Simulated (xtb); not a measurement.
**BGePH5O2 (SMILES O[B](O)[GeH2][PH]): GFN1-xTB**

Aim: the vertical doublet–quartet gap of BGePH5O2 at GFN1-xTB, from 2 runs. 

The results are computed with xtb 6.7.1.

20 further runs of the same task are left out: 20 set aside as unsound or not needed.

## (1) The molecule

BGePH5O2: 10 atoms, total charge 0, spin state doublet. SMILES: `O[B](O)[GeH2][PH]`. Geometry: a GFN2-xTB relaxation, a rough one for these elements and not checked as a minimum. This is one conformer, not always the lowest.

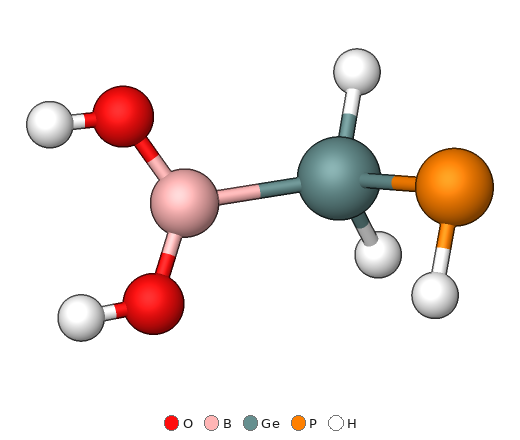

The structure, seen from a chosen angle (oxygen red, boron pink, germanium teal, phosphorus orange, hydrogen white).

## (2) Energy and forces at GFN1-xTB

The input, xcontrol:

```
$chrg 0
$spin 1
$end
```

The input, geom.xyz:

```xyz
10
start
O      0.329490    -0.867280    -1.532730
B      0.653430    -0.553950    -0.265960
O      1.874000    -0.668250     0.281020
Ge    -0.810810     0.213790     0.909350
P     -1.270340     2.422140     0.536320
H      1.006930    -1.216810    -2.117610
H      2.601260    -1.007380    -0.247540
H     -2.113150    -0.551050     0.790820
H     -0.501360     0.086810     2.379390
H     -1.769450     2.141990    -0.733070
```

On the command line:

```
$ xtb geom.xyz --input xcontrol --gfn 1 --json --grad > geom.out 2> xtb.err
```

Output:

```text
* xtb version 6.7.1
[...]
          :  # basis functions                  42          :
[...]
          :  # electrons                        29          :
[...]
          :  Hamiltonian                  GFN1-xTB          :
[...]
          :  net charge                          0          :
          :  unpaired electrons                  1          :
[...]
   *** convergence criteria satisfied after 13 iterations ***
[...]
         ::                     SUMMARY                     ::
         :::::::::::::::::::::::::::::::::::::::::::::::::::::
         :: total energy             -17.869200877734 Eh    ::
         :: gradient norm              0.037838746563 Eh/a0 ::
         :: HOMO-LUMO gap              4.251073154586 eV    ::
         ::.................................................::
         :: SCC energy               -17.987348844151 Eh    ::
         :: -> electrostatic           0.087828094816 Eh    ::
         :: repulsion energy           0.121627718058 Eh    ::
         :: dispersion energy         -0.003479751641 Eh    ::
         :: halogen bond corr.         0.000000000000 Eh    ::
         :: add. restraining           0.000000000000 Eh    ::
         :: total charge               0.000000000000 e     ::
         :::::::::::::::::::::::::::::::::::::::::::::::::::::
[...]
        15        1.0000           -0.3736434             -10.1674 (HOMO)
        16                         -0.2174193              -5.9163 (LUMO)
[...]
     #   Z sym  total        # sym  WBO       # sym  WBO       # sym  WBO
 ---------------------------------------------------------------------------
     1   8 O    2.122 --     2 B    1.132     6 H    0.860
     2   5 B    3.227 --     3 O    1.137     1 O    1.132     4 Ge   0.830
     3   8 O    2.129 --     2 B    1.137     7 H    0.859
     4  32 Ge   4.269 --     5 P    1.390     9 H    0.927     8 H    0.909
                             2 B    0.830
     5  15 P    2.497 --     4 Ge   1.390    10 H    0.934
     6   1 H    0.886 --     1 O    0.860
     7   1 H    0.886 --     3 O    0.859
     8   1 H    0.995 --     4 Ge   0.909
     9   1 H    0.994 --     4 Ge   0.927
    10   1 H    1.005 --     5 P    0.934
 ---------------------------------------------------------------------------
[...]
          | TOTAL ENERGY              -17.869200877734 Eh   |
          | GRADIENT NORM               0.037838746563 Eh/α |
          | HOMO-LUMO GAP               4.251073154586 eV   |
           -------------------------------------------------
[...]
```

Standard error:

```text
normal termination of xtb
```

It took 0.03 s on 1 thread of Intel Xeon 6975P-C (Granite Rapids), shared host.

## (3) The quartet at the same level

The input, start.xyz:

```xyz
10

O      0.32949    -0.86728    -1.53273
B      0.65343    -0.55395    -0.26596
O      1.87400    -0.66825     0.28102
Ge    -0.81081     0.21379     0.90935
P     -1.27034     2.42214     0.53632
H      1.00693    -1.21681    -2.11761
H      2.60126    -1.00738    -0.24754
H     -2.11315    -0.55105     0.79082
H     -0.50136     0.08681     2.37939
H     -1.76945     2.14199    -0.73307
```

On the command line:

```
$ xtb start.xyz --grad --gfn 1 --uhf 3 --json | tee start.out
```

Output:

```text
* xtb version 6.7.1
[...]
          :  # basis functions                  42          :
[...]
          :  # electrons                        29          :
[...]
          :  Hamiltonian                  GFN1-xTB          :
[...]
          :  net charge                          0          :
          :  unpaired electrons                  3          :
[...]
   *** convergence criteria satisfied after 18 iterations ***
[...]
         ::                     SUMMARY                     ::
         :::::::::::::::::::::::::::::::::::::::::::::::::::::
         :: total energy             -17.671109279192 Eh    ::
         :: gradient norm              0.106887591516 Eh/a0 ::
         :: HOMO-LUMO gap              0.709608229265 eV    ::
         ::.................................................::
         :: SCC energy               -17.789257245609 Eh    ::
         :: -> electrostatic           0.089690679082 Eh    ::
         :: repulsion energy           0.121627718058 Eh    ::
         :: dispersion energy         -0.003479751641 Eh    ::
         :: halogen bond corr.         0.000000000000 Eh    ::
         :: add. restraining           0.000000000000 Eh    ::
         :: total charge              -0.000000000600 e     ::
         :::::::::::::::::::::::::::::::::::::::::::::::::::::
[...]
        16        1.0000           -0.2025757              -5.5124 (HOMO)
        17        0.0000           -0.1764981              -4.8028 (LUMO)
[...]
     #   Z sym  total        # sym  WBO       # sym  WBO       # sym  WBO
 ---------------------------------------------------------------------------
     1   8 O    2.062 --     2 B    1.049     6 H    0.859
     2   5 B    3.288 --     3 O    1.054     1 O    1.049     4 Ge   0.851
                             5 P    0.258
     3   8 O    2.070 --     2 B    1.054     7 H    0.858
     4  32 Ge   3.957 --     5 P    1.042     9 H    0.931     8 H    0.910
                             2 B    0.851
     5  15 P    2.370 --     4 Ge   1.042    10 H    0.920     2 B    0.258
     6   1 H    0.891 --     1 O    0.859
     7   1 H    0.889 --     3 O    0.858
     8   1 H    0.997 --     4 Ge   0.910
     9   1 H    0.998 --     4 Ge   0.931
    10   1 H    1.009 --     5 P    0.920
 ---------------------------------------------------------------------------
[...]
          | TOTAL ENERGY              -17.671109279192 Eh   |
          | GRADIENT NORM               0.106887591516 Eh/α |
          | HOMO-LUMO GAP               0.709608229265 eV   |
           -------------------------------------------------
[...]
```

Standard error:

```text
normal termination of xtb
```

Run time: 0.029 s. Hardware: 1 thread of Intel Xeon 6975P-C (Granite Rapids), shared host.

## (4) Results

Level: GFN1-xTB.

| quantity | value |
| --- | --- |
| doublet: total energy | -17.86920 Eh |
| doublet: dipole moment | 6.41 D |
| doublet: HOMO energy (partly filled) | -10.17 eV |
| doublet: LUMO energy | -5.92 eV |
| doublet: dispersion energy | -9.14 kJ/mol |
| doublet: largest force on an atom | 0.958 eV/Å |
| quartet: total energy | -17.67111 Eh |
| quartet: dipole moment | 4.37 D |
| quartet: HOMO energy (partly filled) | -5.51 eV |
| quartet: LUMO energy | -4.80 eV |
| quartet: dispersion energy | -9.14 kJ/mol |
| quartet: largest force on an atom | 2.694 eV/Å |
| vertical energy of the quartet above the doublet | 5.390 eV |

In words: The method runs without spin polarisation, so open shells lack the exchange term that lowers high spin: such gaps come out too high and can have the wrong sign. The largest force (doublet) is 0.96 eV/Å: the shape isn't a stationary point for this species at this level. At this shape the quartet lies 5.39 eV (520 kJ/mol) above the doublet. Mulliken charges (quartet) run from -0.58 on O1 to +0.47 on B2.
